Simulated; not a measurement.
## Phonons of CdS (Greenockite, P6_3mc) against volume

Wanted: Grüneisen parameters and pressure coefficients of the modes of CdS (Greenockite, P6_3mc).

Main program and level: unnamed code; DFT LDA, scalar-relativistic, plane waves, PAW; PAW set soft_1.

The database entry behind the starting cell differs from later determinations by our own check (about 0.35 % long), so it need not match the best structure at ambient conditions.

## (1) The structure

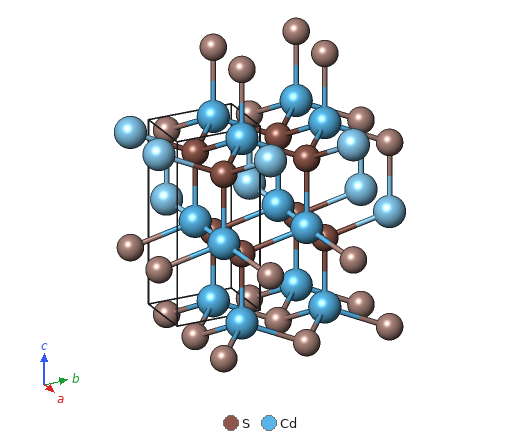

Start, viewed slightly off an axis; sulfur brown, cadmium blue. 2×2×1 cells are drawn. Some periodic images of atoms are drawn too.

Structure file:

```cif
data_structure
_symmetry_space_group_name_H-M 'P6_3mc'
_symmetry_Int_Tables_number 186
_cell_length_a 4.1500
_cell_length_b 4.1500
_cell_length_c 6.7370
_cell_angle_alpha 90.000
_cell_angle_beta 90.000
_cell_angle_gamma 120.000
_cell_volume 100.48
loop_
_atom_site_label
_atom_site_type_symbol
_atom_site_symmetry_multiplicity
_atom_site_Wyckoff_symbol
_atom_site_fract_x
_atom_site_fract_y
_atom_site_fract_z
_atom_site_occupancy
S1 S 2 b 0.33333 0.66667 0.37500 1
Cd1 Cd 2 b 0.33333 0.66667 0.00000 1
```

## (2) Bringing the structure to rest

The cell and atoms are relaxed, since residual forces and stress would shift the frequencies.

Input file input.yaml:

```yaml
crystal:
  lattice:
    - [4.15, 0.0, 0.0]
    - [-2.075, 3.5940054257, 0.0]
    - [0.0, 0.0, 6.737]
  atoms:
    - { symbol: S, position: [0.33333333, 0.66666667, 0.375] }
    - { symbol: S, position: [0.66666667, 0.33333333, 0.875] }
    - { symbol: Cd, position: [0.33333333, 0.66666667, 0.0] }
    - { symbol: Cd, position: [0.66666667, 0.33333333, 0.5] }
kpoints:
  mp_grid: { grid: [9, 9, 4] }
hamiltonian:
  xc: lda
  pseudopotentials: { kind: paw, paw: { folder: soft_1 }, xc_functional: pbe }
scf:
  occupations: { method: gaussian, width: 0.02 }
output:
  forces: true
  stress: true
  eigenvalues: true
relax:
  adjacent_minimum: "off"
  f_tol: 0.005
  max_steps: 80
  cell: { stress_tol: 0.05 }
```

The run is started by

```console
$ dft run input.yaml --threads 4 --pin off --max-ram 16384MiB --backend cpu --events-out ev --progress --plain --runs-dir out
```

Numbers of over 12 decimals in the logs are rounded to 6 here.

The program printed:

```text
Engine: dft, x86_64-unknown-linux-gnu
Pseudopotentials: kind: paw
Pseudopotential: S, paw, valence charge 6, recommended cutoff 420 eV (normal), soft_1/S.paw
Pseudopotential: Cd, paw, valence charge 20, recommended cutoff 420 eV (normal), soft_1/Cd.paw
Functional definition: SPW92
  exchange = slater_x
  correlation = pw_c
Crystal: 4 atoms, lattice volume = 100.483 Å³
Basis set: ecut = 420 eV, 1973 PW (Γ)
Bands: 32, of which v1, the nominal top of the filled ones, is band 26 counted from 1 (25 counted from 0)
Symmetry: 12 space group operations
Space group: P63mc (ITA 186), of the structure as read, at distance tolerance 4.6e-5 Å
k-points: 36 of 324 (time reversal used)
Non-local potential: S, projectors of the file, l = 0: 2, l = 1: 2, l = 2: 1
Non-local potential: Cd, projectors of the file, l = 0: 3, l = 1: 2, l = 2: 2, l = 3: 1
PAW form: soft (Blöchl's): semilocal exchange-correlation on the pseudo side does not see the compensation charge
PAW frozen core: S, regenerated for the run's functional, and the local potential with it (the file was generated under x = pbe(κ = 0.804, μ = 0.219515), c = pbe(β = 0.066725))
PAW frozen core: Cd, regenerated for the run's functional, and the local potential with it (the file was generated under x = pbe(κ = 0.804, μ = 0.219515), c = pbe(β = 0.066725))
PAW one-centre angular grid: S, 110 points (default); XC on 64 Gauss nodes
PAW one-centre angular grid: Cd, 590 points (default); XC on 64 Gauss nodes
Initial density: superposition of atomic densities (chi_scale 0.1, normalization cell, long waves kept (reshape's long-wave potential 0.00 eV rms))
Initial wavefunctions: pseudopotential atomic-orbital guess
Functional: x = slater, c = lda
SCF iter   1: F=—  HF=-17977.477796 eV  |F-HF|=—  |Δ(HF+E_count)|=         —  Δρ=2.30e-2  dr2=4.37e-1  ethr=3.10e-3  ⟨swp⟩=7.3  Hψ=5159  notcnv=0
preconditioner: auto → Resta (q_TF=auto, 2.445 Å⁻¹)  ε∞=4.6  [insulator: Δε(μ)=1.129 eV  Ē_g=11.655 eV  σ=0.020 eV  W_gap=1.00  n_scr=22 (ndim 8)  ℏωp=22.2 eV  f_vac=0.075  D(μ)=0.00/eV (n_scr^D=0)  ε∞_Penn≈4.6]
SCF iter   2: F=—  HF=-17977.377145 eV  |F-HF|=—  |Δ(HF+E_count)|=   1.01e-1  Δρ=1.17e-2  dr2=1.10e-1  ethr=8.40e-4  ⟨swp⟩=3.0  Hψ=2183  notcnv=0  defer=62
SCF iter   3: F=—  HF=-17977.357494 eV  |F-HF|=—  |Δ(HF+E_count)|=   1.97e-2  Δρ=3.59e-3  dr2=1.23e-2  ethr=2.12e-4  ⟨swp⟩=2.1  Hψ=1405  notcnv=0  defer=62
SCF iter   4: F=—  HF=-17977.355245 eV  |F-HF|=—  |Δ(HF+E_count)|=   2.25e-3  Δρ=7.60e-4  dr2=7.41e-4  ethr=2.36e-5  ⟨swp⟩=2.0  Hψ=1818  notcnv=0  defer=62
SCF iter   5: F=—  HF=-17977.355429 eV  |F-HF|=—  |Δ(HF+E_count)|=   1.84e-4  Δρ=3.20e-4  dr2=1.39e-4  ethr=1.43e-6  ⟨swp⟩=2.8  Hψ=1888  notcnv=0  defer=62
SCF iter   6: F=—  HF=-17977.355491 eV  |F-HF|=—  |Δ(HF+E_count)|=   6.14e-5  Δρ=6.32e-5  dr2=3.32e-6  ethr=2.67e-7  ⟨swp⟩=2.8  Hψ=1752  notcnv=0  defer=62
SCF iter   7: F=—  HF=-17977.355506 eV  |F-HF|=—  |Δ(HF+E_count)|=   1.53e-5  Δρ=9.63e-6  dr2=1.38e-7  ethr=6.38e-9  ⟨swp⟩=2.1  Hψ=1941  notcnv=0  defer=62
SCF iter   8: F=-17977.355506 eV  HF=-17977.355506 eV  |F-HF|=2.48e-9  |Δ(HF+E_count)|=   7.99e-8  Δρ=2.04e-6  dr2=6.11e-9  ethr=1.92e-10  ⟨swp⟩=10.7  Hψ=5074  notcnv=0
SCF 1 converged in 8 iterations: F = -17977.355506 eV  dr2 = 6.11e-9
  greatest PAW one-centre occupation: 1.001 electrons in one spin orbital (limit 2), on the Cd atom at site 3 (counted from 0), in its partial waves of l = 0
relax step   1: F+E_penalty+E_count = -17977.35550604 eV  Δ(F+E_penalty+E_count) = +0.000e0 eV  max|allowed force component| = 6.167e-2 eV/Å  Δτ_max = 0.0000 Å  P = -3.109 GPa  Ω = 100.483 Å³  (8 SCF iters, dr2 threshold 1.00e-7 eV, accepted)
Crystal: 4 atoms, lattice volume = 95.080 Å³
Basis set: ecut = 420 eV, 1811 PW (Γ)
Initial density: handed on by an earlier stage of this run
Initial wavefunctions: those handed on with the density
iter 1 solved again at ethr=8.50e-6 eV; its pass at ethr=3.10e-3 eV (dr2=4.42e-3 eV) is discarded
SCF iter   1: F=—  HF=-17977.410215 eV  |F-HF|=—  |Δ(HF+E_count)|=         —  Δρ=1.94e-3  dr2=4.89e-3  ethr=8.50e-6  ⟨swp⟩=2.4  Hψ=6716  notcnv=0
preconditioner: auto → Resta (q_TF=auto, 2.467 Å⁻¹)  ε∞=4.8  [insulator: Δε(μ)=1.055 eV  Ē_g=11.683 eV  σ=0.020 eV  W_gap=1.00  n_scr=22 (ndim 8)  ℏωp=22.8 eV  f_vac=0.093  D(μ)=0.00/eV (n_scr^D=0)  ε∞_Penn≈4.8]
SCF iter   2: F=—  HF=-17977.408848 eV  |F-HF|=—  |Δ(HF+E_count)|=   1.37e-3  Δρ=8.52e-4  dr2=1.02e-3  ethr=8.50e-6  ⟨swp⟩=2.1  Hψ=1360  notcnv=0
SCF iter   3: F=—  HF=-17977.408598 eV  |F-HF|=—  |Δ(HF+E_count)|=   2.49e-4  Δρ=2.33e-4  dr2=9.11e-5  ethr=1.95e-6  ⟨swp⟩=2.0  Hψ=1614  notcnv=0
SCF iter   4: F=—  HF=-17977.408609 eV  |F-HF|=—  |Δ(HF+E_count)|=   1.07e-5  Δρ=7.23e-5  dr2=7.49e-6  ethr=1.75e-7  ⟨swp⟩=2.7  Hψ=1779  notcnv=0
SCF iter   5: F=—  HF=-17977.408610 eV  |F-HF|=—  |Δ(HF+E_count)|=   1.23e-6  Δρ=3.55e-5  dr2=9.85e-7  ethr=1.44e-8  ⟨swp⟩=2.0  Hψ=2013  notcnv=0
SCF iter   6: F=-17977.408610 eV  HF=-17977.408610 eV  |F-HF|=6.81e-8  |Δ(HF+E_count)|=   1.42e-7  Δρ=1.25e-5  dr2=1.14e-7  ethr=7.69e-10  ⟨swp⟩=6.6  Hψ=5329  notcnv=0
SCF 2 converged in 6 iterations: F = -17977.408610 eV  dr2 = 1.14e-7
relax step   2: F+E_penalty+E_count = -17977.40861008 eV  Δ(F+E_penalty+E_count) = -5.310e-2 eV  max|allowed force component| = 1.556e-2 eV/Å  Δτ_max = 0.0027 Å  P = +0.241 GPa  Ω = 95.080 Å³  energy of the carried Pulay correction = +8.186e-4 eV  (6 SCF iters, dr2 threshold 4.00e-7 eV, accepted)
Crystal: 4 atoms, lattice volume = 95.442 Å³
iter 1 solved again at ethr=8.52e-8 eV; its pass at ethr=3.10e-3 eV (dr2=4.43e-5 eV) is discarded
SCF iter   1: F=—  HF=-17977.408860 eV  |F-HF|=—  |Δ(HF+E_count)|=         —  Δρ=1.45e-4  dr2=2.89e-5  ethr=8.52e-8  ⟨swp⟩=3.0  Hψ=6138  notcnv=0
preconditioner: auto → Resta (q_TF=auto, 2.466 Å⁻¹)  ε∞=4.8  [insulator: Δε(μ)=1.024 eV  Ē_g=11.671 eV  σ=0.020 eV  W_gap=1.00  n_scr=22 (ndim 8)  ℏωp=22.8 eV  f_vac=0.101  D(μ)=0.00/eV (n_scr^D=0)  ε∞_Penn≈4.8]
SCF iter   2: F=—  HF=-17977.408852 eV  |F-HF|=—  |Δ(HF+E_count)|=   8.28e-6  Δρ=5.91e-5  dr2=5.19e-6  ethr=5.56e-8  ⟨swp⟩=2.0  Hψ=1361  notcnv=0
SCF iter   3: F=—  HF=-17977.408850 eV  |F-HF|=—  |Δ(HF+E_count)|=   1.53e-6  Δρ=2.15e-5  dr2=5.42e-7  ethr=9.98e-9  ⟨swp⟩=2.0  Hψ=1458  notcnv=0
SCF iter   4: F=-17977.408850 eV  HF=-17977.408850 eV  |F-HF|=3.22e-8  |Δ(HF+E_count)|=   3.82e-8  Δρ=7.91e-6  dr2=9.39e-8  ethr=5.95e-10  ⟨swp⟩=5.9  Hψ=4661  notcnv=0
SCF 3 converged in 4 iterations: F = -17977.408850 eV  dr2 = 9.39e-8
relax step   3: F+E_penalty+E_count = -17977.40885036 eV  Δ(F+E_penalty+E_count) = -2.403e-4 eV  max|allowed force component| = 5.856e-3 eV/Å  Δτ_max = 0.0003 Å  P = -0.018 GPa  Ω = 95.442 Å³  energy of the carried Pulay correction = +7.624e-4 eV  (4 SCF iters, dr2 threshold 3.09e-7 eV, accepted)
[...]
relax step   4: F+E_penalty+E_count = -17977.40886219 eV  Δ(F+E_penalty+E_count) = -1.183e-5 eV  max|allowed force component| = 1.386e-4 eV/Å  Δτ_max = 0.0006 Å  P = +0.000 GPa  Ω = 95.417 Å³  energy of the carried Pulay correction = +7.662e-4 eV  (5 SCF iters, dr2 threshold 2.14e-9 eV, accepted)
Initial wavefunctions: pseudopotential atomic-orbital guess (no wavefunctions were taken with the density)
iter 1 solved again at ethr=6.14e-7 eV; its pass at ethr=3.10e-3 eV (dr2=3.19e-4 eV) is discarded
SCF iter   1: F=—  HF=-17977.408117 eV  |F-HF|=—  |Δ(HF+E_count)|=         —  Δρ=6.41e-5  dr2=6.33e-7  ethr=6.14e-7  ⟨swp⟩=3.9  Hψ=8563  notcnv=0
eigensolver tolerance schedule: the retry pair's looser diagonalisation over-reported the residual by 502.76 of it (diagonalisation noise at 0.11 of the residual, at the tolerance the schedule requests for it); recorded, not acted on — ethr = c·dr2/N_el stays at c = 1.0e-1
preconditioner: auto → Resta (q_TF=auto, 2.466 Å⁻¹)  ε∞=4.8  [insulator: Δε(μ)=1.026 eV  Ē_g=11.671 eV  σ=0.020 eV  W_gap=1.00  n_scr=22 (ndim 8)  ℏωp=22.8 eV  f_vac=0.100  D(μ)=0.00/eV (n_scr^D=0)  ε∞_Penn≈4.8]
SCF iter   2: F=—  HF=-17977.408124 eV  |F-HF|=—  |Δ(HF+E_count)|=   7.16e-6  Δρ=3.06e-5  dr2=1.94e-7  ethr=1.22e-9  ⟨swp⟩=2.6  Hψ=2173  notcnv=0
SCF iter   3: F=—  HF=-17977.408124 eV  |F-HF|=—  |Δ(HF+E_count)|=   4.82e-8  Δρ=1.22e-5  dr2=2.59e-8  ethr=3.72e-10  ⟨swp⟩=1.6  Hψ=1292  notcnv=0
SCF iter   4: F=—  HF=-17977.408124 eV  |F-HF|=—  |Δ(HF+E_count)|=   6.14e-9  Δρ=5.67e-7  dr2=1.98e-10  ethr=4.97e-11  ⟨swp⟩=2.6  Hψ=2094  notcnv=0
SCF iter   5: F=-17977.408124 eV  HF=-17977.408124 eV  |F-HF|=0.00e0  |Δ(HF+E_count)|=  1.31e-10  Δρ=1.08e-7  dr2=9.38e-12  ethr=1.00e-12  ⟨swp⟩=5.2  Hψ=4280  notcnv=0
SCF 5 converged in 5 iterations: F = -17977.408124 eV  dr2 = 9.38e-12
relax step   5: F+E_penalty+E_count = -17977.40812436 eV  Δ(F+E_penalty+E_count) = +7.378e-4 eV  max|allowed force component| = 1.395e-4 eV/Å  Δτ_max = 0.0000 Å  P = -0.002 GPa  Ω = 95.417 Å³  stress off target by 2.25e-3 GPa  SCF on the basis re-selected at this cell (its energy is not comparable with the rows above)  (5 SCF iters)
basis re-selected at this cell: Δ(F+E_penalty+E_count) = +7.378e-4 eV, ΔP = -0.002 GPa vs the last step (what re-selecting the basis moved, of the pressure what is left beyond the Pulay correction that the steps carried, after the strain that the cell walked since its last selection, with what the two solves' SCF thresholds leave and, on support functions, any second-order correction that the steps lacked; it is no measure of the basis error at this ecutwfc). The dense FFT grid was sized anew with the basis: this SCF ran on 30×30×45 points, the steps before it on 30×30×48, so part of this shift can come from that change (see relax.cell in the input reference). [rest of the remark cut]
SCF converged after 5 iterations
Free energy (F): -17977.408124 eV
Harris-Foulkes:  -17977.408124 eV  (|F-HF|=0.00e0)
Internal energy: -17977.408124 eV  (E = F + TS)
E sigma→0 (E₀):  -17977.408124 eV
Fermi energy:    7.709199 eV
--- Per-component energies (eV) ---
  E_band       = -1003.801353
  E_kinetic    = 1095.128005
  E_local      = -7982.302940  (includes V_loc(G=0)·N_el)
  E_nonlocal   = 325.326414
  E_hartree    = 3626.377535
  E_xc         = -488.490988
  E_vxc        = -559.109742  (∫ρ·V_xc dr)
  E_paw        = -9079.153493  (= ΣΔE_a)
  E_vpaw       = -1135.598995  (= ΣTr[D̂ρ^β])
  E_aug_tail   = 0.000583  (compensation charges beyond the density's cutoff)
  E_ewald      = -5476.132773
  E_core_change = 1.839534  (= ΣΔE_core)
  E_smearing   = -0.000000  (= −TS)
  E_closure    = 0.000000  (closes the sum)
  Σ components = -17977.408124   (vs F -17977.408124, Δ=0.00e0)
--- Forces (eV/Å), atoms counted from 1 ---
  atom   1  S      0.00000000     0.00000000     0.00013960
  atom   2  S     -0.00000000     0.00000000     0.00013960
  atom   3  Cd     0.00000000     0.00000000    -0.00013948
  atom   4  Cd    -0.00000000    -0.00000000    -0.00013948
  max |Σ_I F_I| component: 2.38e-7 eV/Å
--- Stress (GPa, compression-positive) ---
       -0.001534       0.000000      -0.000000
        0.000000      -0.001534      -0.000000
       -0.000000       0.000000      -0.002251
  P = ⅓ Tr σ = -0.0018 GPa (-0.018 kbar)
--- Band table (eV; the first three rows and the last of 36) ---
  k-point 0: bands = [... 22 lower, 6.3625, 7.1344, 7.1960, 7.1960, 8.2222, 9.8052, 13.4642, 13.4642, ... 2 higher]
  k-point 1: bands = [... 22 lower, 6.4767, 6.4767, 7.0652, 7.0652, 9.1680, 9.8838, 13.2532, 13.5383, ... 2 higher]
  k-point 2: bands = [... 22 lower, 6.7627, 6.7627, 6.7627, 6.7627, 9.9010, 9.9010, 13.1790, 13.1790, ... 2 higher]
  k-point 35: bands = [... 22 lower, 4.5099, 4.5099, 5.9503, 5.9503, 11.4491, 11.4491, 13.0563, 13.0563, ... 2 higher]
--- Relaxed structure (4 steps of the walk, 4 accepted, 1 SCFs on fresh bases) ---
  F+E_penalty+E_count = -17977.40812436 eV   max|allowed force component| = 1.395e-4 eV/Å   (the final SCF, on the basis selected at the relaxed cell)
  cell:  # Å, volume = 95.4172 Å³
    - [4.073844, 0.0, -2.013016131284197e-17]
    - [-2.036922, 3.528052, 1.006508065642099e-17]
    - [-3.2678770304751495e-17, 0.0, 6.638762]
  atoms:
    - { symbol: S, position: [0.333333, 0.666667, 0.375536] }
    - { symbol: S, position: [0.666667, 0.333333, 0.875536] }
    - { symbol: Cd, position: [0.333333, 0.666667, -0.000535808] }
    - { symbol: Cd, position: [0.666667, 0.333333, 0.499464] }
```

It took 5.4 s on 4 threads of Intel Xeon 6975P-C (Granite Rapids), shared host; peak memory 0.49 GiB.

Step by step:

```csv
step,energy less that of the first step (eV),largest force component (eV/Å),pressure (GPa),volume (Å³)
1,0.0000,0.0617,-3.11,100.48
2,-0.0531,0.0156,0.24,95.08
3,-0.0533,0.0059,-0.02,95.44
4,-0.0534,0.0001,0.00,95.42
5*,-0.0526,0.0001,0.00,95.42
```

Relaxation steps marked * repeat the geometry before them on a plane-wave basis chosen anew for their cell, so energy and pressure can jump there.

The run keeps the 12 symmetry operations that it works with, so distortions that break them were not tested.

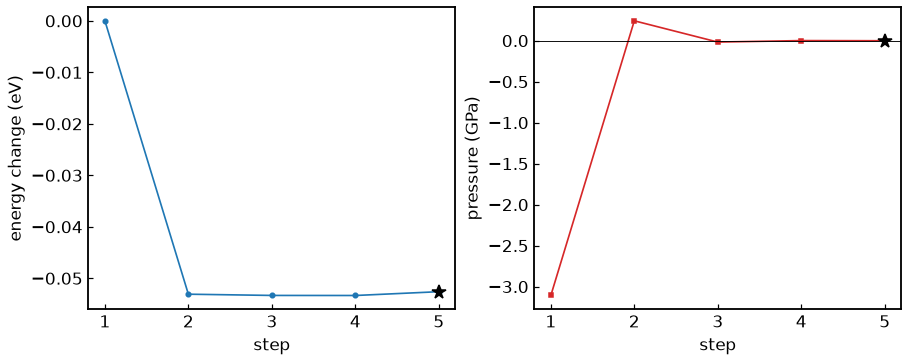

Energy and pressure along the relaxation. Stars mark steps on a basis chosen anew.

```csv
"conventional cell, symmetrised",before,after,change
a (Å),4.150,4.074,-1.8 %
b (Å),4.150,4.074,-1.8 %
c (Å),6.737,6.639,-1.5 %
volume (Å³/atom),25.12,23.85,-5.0 %
```

The relaxed structure:

```xyz
4
Lattice="4.0738 0.0000 0.0000 -2.0369 3.5281 0.0000 0.0000 0.0000 6.6388" Properties=species:S:1:pos:R:3 pbc="T T T"
S     0.0000    2.3520    2.4931
S     2.0369    1.1760    5.8125
Cd    0.0000    2.3520   -0.0036
Cd    2.0369    1.1760    3.3158
```

Numbers from this step:

```yaml
pressure: -0.001773 GPa
gap_on_the_k_mesh: 1.026 eV
volume_per_atom: 23.85 Å³
```

In this step the volume went from 25.12 to 23.85 Å³/atom.

## (3) Tight relaxation

A first tight relaxation and response on 9×9×4 k points, not shown, drew a warning on the mesh, so the tight relaxation is repeated on 15×15×8 points.

input.yaml, the sections that differ from step 2:

```yaml
crystal:
  lattice:
    - [4.0738438524, 0.0, 0.0]
    - [-2.0369219262, 3.5280522672, 0.0]
    - [0.0, 0.0, 6.6387621966]
  atoms:
    - { symbol: S, position: [0.3333333333, 0.6666666667, 0.3755358076] }
    - { symbol: S, position: [0.6666666667, 0.3333333333, 0.8755358076] }
    - { symbol: Cd, position: [0.3333333333, 0.6666666667, -0.0005358076] }
    - { symbol: Cd, position: [0.6666666667, 0.3333333333, 0.4994641924] }
kpoints:
  mp_grid: { grid: [15, 15, 8] }
scf:
  occupations: { method: fixed }
relax:
  adjacent_minimum: "off"
  f_tol: 0.001
  max_steps: 60
  cell: { stress_tol: 0.01 }
# hamiltonian, output: as in step 2
```

The program printed:

```text
[...]
Crystal: 4 atoms, lattice volume = 95.417 Å³
Basis set: ecut = 420 eV, 1811 PW (Γ)
Bands: 32, of which v1, the nominal top of the filled ones, is band 26 counted from 1 (25 counted from 0)
Symmetry: 12 space group operations
[...]
k-points: 135 of 1800 (time reversal used)
[...]
--- Relaxed structure (1 steps of the walk, 1 accepted, 1 SCFs on fresh bases) ---
[...]
cell:  # Å, volume = 95.4172 Å³
    - [4.073844, 0.0, 0.0]
    - [-2.036922, 3.528052, 0.0]
    - [0.0, 0.0, 6.6387621966]
  atoms:
    - { symbol: S, position: [0.333333, 0.666667, 0.3755358076] }
    - { symbol: S, position: [0.666667, 0.333333, 0.8755358076] }
    - { symbol: Cd, position: [0.333333, 0.666667, -0.0005358076] }
    - { symbol: Cd, position: [0.666667, 0.333333, 0.4994641924] }
[key lines of the parts left out:]
SCF converged after 7 iterations
Free energy (F): -17977.408543 eV
Fermi energy:    7.195755 eV
P = ⅓ Tr σ = -0.0005 GPa (-0.005 kbar)
```

The job ended after 8.6 s (4 threads; peak memory 0.64 GiB).

Little changed from the start: no atom moved by 0.005 Å and no cell edge by 0.1 %.

Numbers from this step:

```yaml
pressure: -5.15e-4 GPa
```

The largest force component left is 0.11 meV/Å and the pressure is -0.001 GPa, within the tolerances set. The cell now holds 23.85 Å³/atom.

(Continued in part 2 of 3.)

[Logs are printed without paths, hosts, clocks, repeated set-up lines and the standing remarks that a program may print on its own settings, such as how far it seeks lower states.]

[Hosts, paths, dates, database ids (printed as entryN), source tags and the programs' standing remarks are cut or masked in the printed files.]
